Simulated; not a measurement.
# ZrPbO3 (model cell, started as cubic perovskite with Zr in the octahedra): following an unstable mode, part 2 of 3

Wanted: the energy along a soft mode of ZrPbO3 (model cell, started as cubic perovskite with Zr in the octahedra) and the structure at the end.

DFT LDA, scalar-relativistic, plane waves, PAW; PAW set soft_1.

So far, highest frequency on the path or at a solved wavevector (cm⁻¹): step 2 (phonons on a q mesh) 858. Also lowest frequency on the path (cm⁻¹): step 2 -193.

### Step 4. The mode frozen in, largest atomic shift 0.45 Å

The atoms are moved along the unstable eigenvector, the largest shift by 0.45 Å, with the cell fixed.

The input, input.yaml:

```yaml
crystal:
  lattice:
    - [4.108431557, 4.108431557, 0.0]
    - [4.108431557, 0.0, 4.108431557]
    - [4.108431557, 0.0, -4.108431557]
  atoms:
    - { symbol: Pb, position: [0.0, 0.0, 0.0] }
    - { symbol: Pb, position: [0.0, 0.5, 0.5] }
    - { symbol: Zr, position: [0.5, 0.25, 0.75] }
    - { symbol: Zr, position: [0.5, 0.75, 0.25] }
    - { symbol: O, position: [0.5, 0.0547654249, 0.0547654249] }
    - { symbol: O, position: [0.5, 0.4452345751, 0.4452345751] }
    - { symbol: O, position: [0.0, 0.5, 0.0] }
    - { symbol: O, position: [0.0, 0.0, 0.5] }
    - { symbol: O, position: [0.5, -0.0547654249, 0.5547654249] }
    - { symbol: O, position: [0.5, 0.5547654249, -0.0547654249] }
kpoints:
  mp_grid: { grid: [8, 8, 8] }
hamiltonian:
  xc: lda
  pseudopotentials: { kind: paw, paw: { folder: soft_1 }, xc_functional: pbe }
scf:
  occupations: { method: gaussian, width: 0.02 }
output:
  forces: true
  stress: true
  eigenvalues: true
```

Launch:

```console
$ dft run input.yaml --threads 4 --pin off --max-ram 16384MiB --backend cpu --events-out ev --progress --plain --runs-dir out
```

Numbers of over 12 decimals in the logs are rounded to 6 here.

The log of the run:

```text
[...]
Crystal: 10 atoms, lattice volume = 138.694 Å³
Basis set: ecut = 420 eV, 2733 PW (Γ)
Bands: 54, of which v1, the nominal top of the filled ones, is band 44 counted from 1 (43 counted from 0)
Symmetry: 16 space group operations
[...]
k-points: 59 of 512
[...]
k-point 0: bands = [... 40 lower, 9.3116, 9.3963, 9.4838, 9.4838, 13.3362, 13.3362, 13.6110, 15.6977, ... 4 higher]
  k-point 1: bands = [... 40 lower, 9.2260, 9.4453, 9.4754, 9.5290, 13.4787, 13.4869, 13.7401, 15.3770, ... 4 higher]
  k-point 2: bands = [... 40 lower, 9.1422, 9.3358, 9.3681, 9.5929, 13.7478, 13.8274, 14.0498, 14.6383, ... 4 higher]
  k-point 58: bands = [... 40 lower, 8.8830, 9.2433, 9.2433, 10.2440, 13.6232, 13.7530, 14.2875, 14.2875, ... 4 higher]
[key lines of the parts left out:]
SCF converged after 8 iterations
Free energy (F): -34704.899184 eV
Fermi energy:    11.253424 eV
P = ⅓ Tr σ = -2.9093 GPa (-29.093 kbar)
```

Elapsed: 7.5 s, on 4 threads of Arm Neoverse V1, shared host; peak memory 0.66 GiB.

This step gave:

```
pressure                         : -2.909 GPa
gap on the k-mesh                : 2.019 eV
energy from the undistorted cell : -38.40 meV/atom
```

The energy, extrapolated to zero smearing, is -38.40 meV/atom against the undistorted cell.

The run ends at a pressure of -2.91 GPa, with forces up to 0.040 eV/Å.

### Step 5. Energy along the mode, all amplitudes (two of the runs are shown above)

An imaginary frequency means negative curvature, so the energy should fall and then rise again as anharmonic terms take over.

Numbers from this step:

| Quantity | Value |
| --- | --- |
| depth at the lowest point sampled | 38.40 meV/atom |
| largest atomic shift at that point | 0.45 Å |

Table of energy from the parent by largest atomic shift:

```csv
largest atomic shift (Å),energy from the parent (meV/atom)
0.000,0
0.040,-0.697
0.080,-2.74
0.140,-8.01
0.220,-17.8
0.320,-30.7
0.450,-38.4
0.600,-15.3
```

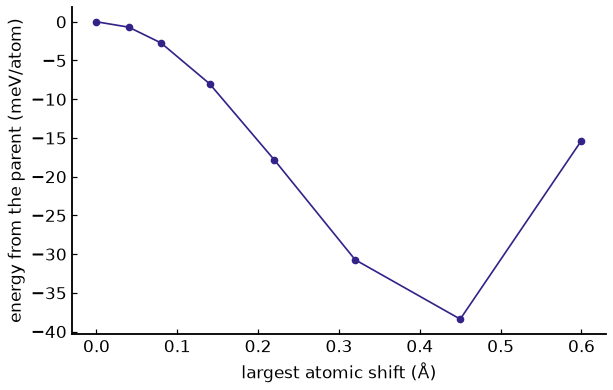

Energy from the parent, plotted against largest atomic shift.

Displacement at unit largest shift by atom:

```csv
atom,x (Å),y (Å),z (Å),size
Pb1,0.00,0.00,0.00,0.00
Pb2,0.00,0.00,0.00,0.00
Zr3,0.00,0.00,0.00,0.00
Zr4,0.00,0.00,0.00,0.00
O5,1.00,0.00,0.00,1.00
O6,-1.00,0.00,0.00,1.00
O7,0.00,0.00,0.00,0.00
O8,0.00,0.00,0.00,0.00
O9,0.00,0.00,-1.00,1.00
O10,0.00,0.00,1.00,1.00
```

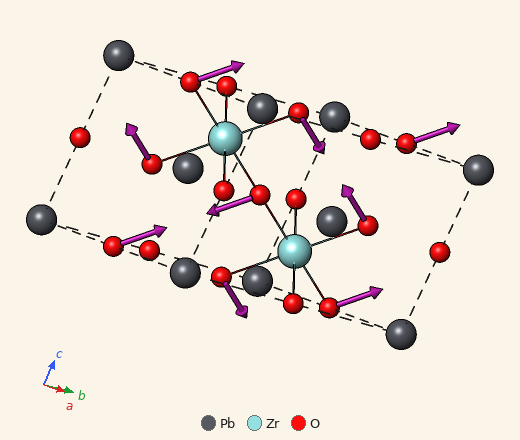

Displacement at unit largest shift as arrows, the longest 1 Å. Some periodic images of atoms are drawn too.

The lowest of the steps tried is at 0.45 Å, 38.4 meV/atom below the parent; the bottom of the well need not coincide with a step.

### Step 6. Relaxation from the frozen mode

Starting from the lowest point found, all atoms and the cell are let go, so that strain and other modes of the same symmetry can join in.

input.yaml, as its differences from that of step 4:

```diff
@@ -22,3 +22,3 @@
 scf:
-  occupations: { method: gaussian, width: 0.02 }
+  occupations: { method: fixed }
 output:
@@ -27 +27,6 @@
   eigenvalues: true
+relax:
+  adjacent_minimum: "off"
+  f_tol: 0.002
+  max_steps: 120
+  cell: { stress_tol: 0.03 }
```

The log of the run:

```text
[...]
Crystal: 10 atoms, lattice volume = 138.694 Å³
Basis set: ecut = 420 eV, 2733 PW (Γ)
Bands: 54, of which v1, the nominal top of the filled ones, is band 44 counted from 1 (43 counted from 0)
Symmetry: 16 space group operations
[...]
k-points: 59 of 512
[...]
SCF iter   1: F=—  HF=-34707.206443 eV  |F-HF|=—  |Δ(HF+E_count)|=         —  Δρ=5.32e-2  dr2=6.53e0  ethr=3.10e-3  ⟨swp⟩=4.9  Hψ=10173  notcnv=0  defer=419
[...]
SCF iter   9: F=-34704.899184 eV  HF=-34704.899184 eV  |F-HF|=7.07e-9  |Δ(HF+E_count)|=   2.12e-8  Δρ=3.00e-6  dr2=1.84e-8  ethr=1.14e-10  ⟨swp⟩=12.7  Hψ=18044  notcnv=0
SCF 1 converged in 9 iterations: F = -34704.899184 eV  dr2 = 1.84e-8
[...]
relax step   1: F+E_penalty+E_count = -34704.89918432 eV  Δ(F+E_penalty+E_count) = +0.000e0 eV  max|allowed force component| = 3.969e-2 eV/Å  Δτ_max = 0.0000 Å  P = -2.909 GPa  Ω = 138.694 Å³  (9 SCF iters, dr2 threshold 1.00e-7 eV, accepted)
Crystal: 10 atoms, lattice volume = 134.542 Å³
Basis set: ecut = 420 eV, 2661 PW (Γ)
[...]
iter 1 solved again at ethr=4.05e-5 eV; its pass at ethr=3.10e-3 eV (dr2=3.57e-2 eV) is discarded
[...]
SCF iter   7: F=-34704.957815 eV  HF=-34704.957815 eV  |F-HF|=5.65e-9  |Δ(HF+E_count)|=   8.54e-8  Δρ=4.01e-6  dr2=2.87e-8  ethr=1.14e-9  ⟨swp⟩=12.9  Hψ=19343  notcnv=0
SCF 2 converged in 7 iterations: F = -34704.957815 eV  dr2 = 2.87e-8
relax step   2: F+E_penalty+E_count = -34704.95781537 eV  Δ(F+E_penalty+E_count) = -5.863e-2 eV  max|allowed force component| = 1.510e-2 eV/Å  Δτ_max = 0.0296 Å  P = +2.041 GPa  Ω = 134.542 Å³  energy of the carried Pulay correction = +1.152e-2 eV  (7 SCF iters, dr2 threshold 1.00e-6 eV, accepted)
Crystal: 10 atoms, lattice volume = 135.781 Å³
Basis set: ecut = 420 eV, 2677 PW (Γ)
[...]
SCF iter   6: F=-34704.965831 eV  HF=-34704.965831 eV  |F-HF|=1.62e-8  |Δ(HF+E_count)|=   1.99e-7  Δρ=9.68e-6  dr2=1.10e-7  ethr=1.14e-9  ⟨swp⟩=11.7  Hψ=17143  notcnv=0
SCF 3 converged in 6 iterations: F = -34704.965831 eV  dr2 = 1.10e-7
relax step   3: F+E_penalty+E_count = -34704.96583059 eV  Δ(F+E_penalty+E_count) = -8.015e-3 eV  max|allowed force component| = 1.410e-2 eV/Å  Δτ_max = 0.0025 Å  P = +0.239 GPa  Ω = 135.781 Å³  energy of the carried Pulay correction = +8.049e-3 eV  (6 SCF iters, dr2 threshold 1.00e-6 eV, accepted)
[...]
relax step   4: F+E_penalty+E_count = -34704.96587308 eV  Δ(F+E_penalty+E_count) = -4.249e-5 eV  max|allowed force component| = 2.969e-2 eV/Å  Δτ_max = 0.0097 Å  P = +0.223 GPa  Ω = 135.860 Å³  energy of the carried Pulay correction = +7.828e-3 eV  (4 SCF iters, dr2 threshold 1.00e-6 eV, accepted)
[...]
relax step   5: F+E_penalty+E_count = -34704.96635520 eV  Δ(F+E_penalty+E_count) = -4.821e-4 eV  max|allowed force component| = 1.224e-3 eV/Å  Δτ_max = 0.0084 Å  P = +0.010 GPa  Ω = 135.922 Å³  energy of the carried Pulay correction = +7.655e-3 eV  (5 SCF iters, dr2 threshold 2.87e-7 eV, accepted)
[...]
relax step   6: F+E_penalty+E_count = -34704.96635941 eV  Δ(F+E_penalty+E_count) = -4.217e-6 eV  max|allowed force component| = 2.751e-5 eV/Å  Δτ_max = 0.0005 Å  P = +0.001 GPa  Ω = 135.922 Å³  energy of the carried Pulay correction = +7.655e-3 eV  (5 SCF iters, dr2 threshold 3.55e-9 eV, accepted)
[...]
relax step   7: F+E_penalty+E_count = -34704.96024716 eV  Δ(F+E_penalty+E_count) = +6.112e-3 eV  max|allowed force component| = 2.969e-4 eV/Å  Δτ_max = 0.0000 Å  P = -0.081 GPa  Ω = 135.922 Å³  stress off target by 1.22e-1 GPa  SCF on the basis re-selected at this cell (its energy is not comparable with the rows above)  (7 SCF iters)
[...]
relax step   8: F+E_penalty+E_count = -34704.96048191 eV  Δ(F+E_penalty+E_count) = -2.347e-4 eV  max|allowed force component| = 1.524e-4 eV/Å  Δτ_max = 0.0009 Å  P = -0.005 GPa  Ω = 135.853 Å³  energy of the carried Pulay correction = +1.941e-4 eV  (5 SCF iters, dr2 threshold 3.70e-8 eV, accepted)
[...]
SCF iter   6: F=-34704.960177 eV  HF=-34704.960177 eV  |F-HF|=0.00e0  |Δ(HF+E_count)|=  7.28e-12  Δρ=8.55e-8  dr2=7.94e-12  ethr=1.00e-12  ⟨swp⟩=4.2  Hψ=9619  notcnv=0
SCF 9 converged in 6 iterations: F = -34704.960177 eV  dr2 = 7.94e-12
relax step   9: F+E_penalty+E_count = -34704.96017685 eV  Δ(F+E_penalty+E_count) = +3.051e-4 eV  max|allowed force component| = 1.310e-4 eV/Å  Δτ_max = 0.0000 Å  P = -0.006 GPa  Ω = 135.853 Å³  stress off target by 8.64e-3 GPa  SCF on the basis re-selected at this cell (its energy is not comparable with the rows above)  (6 SCF iters)
[...]
SCF converged after 6 iterations
Free energy (F): -34704.960177 eV
[...]
Internal energy: -34704.960177 eV  (E = F + TS)
E sigma→0 (E₀):  -34704.960177 eV
Fermi energy:    10.564274 eV
[...]
--- Forces (eV/Å), atoms counted from 1 ---
  atom   1  Pb     0.00000000     0.00000000     0.00000000
  atom   2  Pb    -0.00000000     0.00000000     0.00000000
  atom   3  Zr     0.00000000     0.00000000    -0.00000000
  atom   4  Zr     0.00000000    -0.00000000     0.00000000
  atom   5  O      0.00013097     0.00000000     0.00000000
  atom   6  O     -0.00013097     0.00000000     0.00000000
  atom   7  O      0.00000000     0.00000000     0.00000000
  atom   8  O      0.00000000     0.00000000     0.00000000
  atom   9  O      0.00000000     0.00000000    -0.00013097
  atom  10  O      0.00000000     0.00000000     0.00013097
  max |Σ_I F_I| component: 1.39e-17 eV/Å
--- Stress (GPa, compression-positive) ---
       -0.008638       0.000000       0.000000
        0.000000      -0.001887       0.000000
        0.000000       0.000000      -0.008638
  P = ⅓ Tr σ = -0.0064 GPa (-0.064 kbar)
--- Band table (eV; the first three rows and the last of 59) ---
  k-point 0: bands = [... 40 lower, 9.6291, 9.6705, 9.7416, 9.7416, 13.6719, 13.6719, 14.0468, 16.1471, ... 6 higher]
  k-point 1: bands = [... 40 lower, 9.5405, 9.7063, 9.7401, 9.8266, 13.8139, 13.8210, 14.1831, 15.7955, ... 6 higher]
  k-point 2: bands = [... 40 lower, 9.4595, 9.5943, 9.6272, 9.9096, 14.0826, 14.1722, 14.4970, 15.0411, ... 6 higher]
  k-point 58: bands = [... 40 lower, 9.1067, 9.5981, 9.5981, 10.5643, 14.0486, 14.3177, 14.6442, 14.6442, ... 6 higher]
--- Relaxed structure (7 steps of the walk, 7 accepted, 2 SCFs on fresh bases) ---
  F+E_penalty+E_count = -34704.96017685 eV   max|allowed force component| = 1.310e-4 eV/Å   (the final SCF, on the basis selected at the relaxed cell)
  cell:  # Å, volume = 135.8528 Å³
    - [4.044863, 4.151748, 0]
    - [4.044863, 0.0, 4.044863]
    - [4.044863, 0.0, -4.044863]
  atoms:
    - { symbol: Pb, position: [0, 0, 0] }
    - { symbol: Pb, position: [0, 0.5, 0.5] }
    - { symbol: Zr, position: [0.5, 0.250000, 0.75] }
    - { symbol: Zr, position: [0.5, 0.75, 0.250000] }
    - { symbol: O, position: [0.5, 0.058085, 0.058085] }
    - { symbol: O, position: [0.5, 0.441915, 0.441915] }
    - { symbol: O, position: [0, 0.5, 0.0] }
    - { symbol: O, position: [0, 0.0, 0.5] }
    - { symbol: O, position: [0.5, -0.058085, 0.558085] }
    - { symbol: O, position: [0.5, 0.558085, -0.058085] }
```

Wall time 66 s (4 threads); peak memory 0.7 GiB; 4.3 min of CPU time.

The steps of the relaxation:

```csv
step,energy less that of the first step (eV),largest force component (eV/Å),pressure (GPa),volume (Å³)
1,0.0000,0.0397,-2.91,138.69
2,-0.0586,0.0151,2.04,134.54
3,-0.0666,0.0141,0.24,135.78
4,-0.0667,0.0297,0.22,135.86
5,-0.0672,0.0012,0.01,135.92
6,-0.0672,0.0000,0.00,135.92
7*,-0.0611,0.0003,-0.08,135.92
8,-0.0613,0.0002,0.00,135.85
9*,-0.0610,0.0001,-0.01,135.85
```

Relaxation steps marked * repeat the geometry before them on a plane-wave basis chosen anew for their cell, so energy and pressure can jump there.

The run keeps the 16 symmetry operations that it works with, so distortions that break them were not tested.

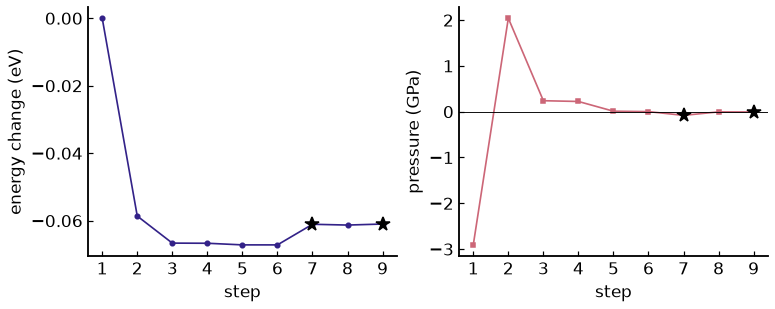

Energy and pressure along the relaxation. Stars mark steps on a basis chosen anew.

```csv
"conventional cell, symmetrised",before,after,change
a (Å),5.810,5.720,-1.5 %
b (Å),5.810,5.720,-1.5 %
c (Å),8.217,8.303,+1.1 %
volume (Å³/atom),13.87,13.59,-2.0 %
```

The atoms that moved most (Å, as changes of fractional coordinates times the final cell):

```csv
atom,dx,dy,dz,length
O6,-0.027,0.000,0.000,0.027
O10,0.000,0.000,0.027,0.027
O9,0.000,0.000,-0.027,0.027
O5,0.027,0.000,0.000,0.027
```

This step gave:

- pressure: -0.006388 GPa
- gap on the k-mesh: 2.013 eV
- volume per atom: 13.59 Å³

The distorted start has space group I4/mcm; the relaxation ends in I4/mcm.

### Step 7. The new phase in its own primitive cell

The relaxed structure is symmetrised, reduced to its primitive cell and relaxed tightly, as its phonons need.

input.yaml, the sections that differ from step 6:

```yaml
crystal:
  lattice:
    - [-2.8601501843, 2.8601501843, 4.1517477486]
    - [2.8601501843, -2.8601501843, 4.1517477486]
    - [2.8601501843, 2.8601501843, -4.1517477486]
  atoms:
    - { symbol: Pb, position: [0.75, 0.25, 0.5] }
    - { symbol: Pb, position: [0.25, 0.75, 0.5] }
    - { symbol: Zr, position: [0.0, 0.0, 0.0] }
    - { symbol: Zr, position: [0.5, 0.5, 0.0] }
    - { symbol: O, position: [0.6919149184, 0.1919149184, 0.8838298367] }
    - { symbol: O, position: [0.3080850816, 0.8080850816, 0.1161701633] }
    - { symbol: O, position: [0.75, 0.75, 0.0] }
    - { symbol: O, position: [0.25, 0.25, 0.0] }
    - { symbol: O, position: [0.1919149184, 0.3080850816, 0.5] }
    - { symbol: O, position: [0.8080850816, 0.6919149184, 0.5] }
relax:
  adjacent_minimum: "off"
  f_tol: 0.001
  max_steps: 60
  cell: { stress_tol: 0.01 }
# kpoints, hamiltonian, scf, output: as in step 6
```

The log of the run:

```text
[...]
Crystal: 10 atoms, lattice volume = 135.853 Å³
Basis set: ecut = 420 eV, 2677 PW (Γ)
Bands: 54, of which v1, the nominal top of the filled ones, is band 44 counted from 1 (43 counted from 0)
Symmetry: 16 space group operations
[...]
k-points: 59 of 512
[...]
- { symbol: Pb, position: [0.25, 0.75, 0.5] }
    - { symbol: Zr, position: [0.0, 0.0, 0.0] }
    - { symbol: Zr, position: [0.5, 0.5, 0.0] }
    - { symbol: O, position: [0.691915, 0.191914918375, 0.883830] }
    - { symbol: O, position: [0.308085, 0.808085081625, 0.116170] }
    - { symbol: O, position: [0.75, 0.75, 0.0] }
    - { symbol: O, position: [0.25, 0.25, 0.0] }
    - { symbol: O, position: [0.191915, 0.308085081625, 0.5] }
    - { symbol: O, position: [0.808085081625, 0.691914918375, 0.5] }
[key lines of the parts left out:]
SCF converged after 7 iterations
Free energy (F): -34704.960177 eV
Fermi energy:    10.564273 eV
P = ⅓ Tr σ = -0.0064 GPa (-0.064 kbar)
```

Wall time 17 s (4 threads); peak memory 0.67 GiB; 67 s of CPU time.

Little changed from the start: no atom moved by 0.005 Å and no cell edge by 0.1 %.

Numbers from this step:

| Property | Result |
| --- | --- |
| pressure | -0.006387 GPa |
| direct gap on mesh | 2.206 eV |

The largest force component left is 0.092 meV/Å and the pressure is -0.006 GPa, within the tolerances set. The cell now holds 13.59 Å³/atom.

(Part 2 of 3 ends here.)

[Logs are printed without paths, hosts, clocks, repeated set-up lines and the standing remarks that a program may print on its own settings, such as how far it seeks lower states.]

[Hosts, paths, dates, database ids (printed as entryN), source tags and the programs' standing remarks are cut or masked in the printed files.]
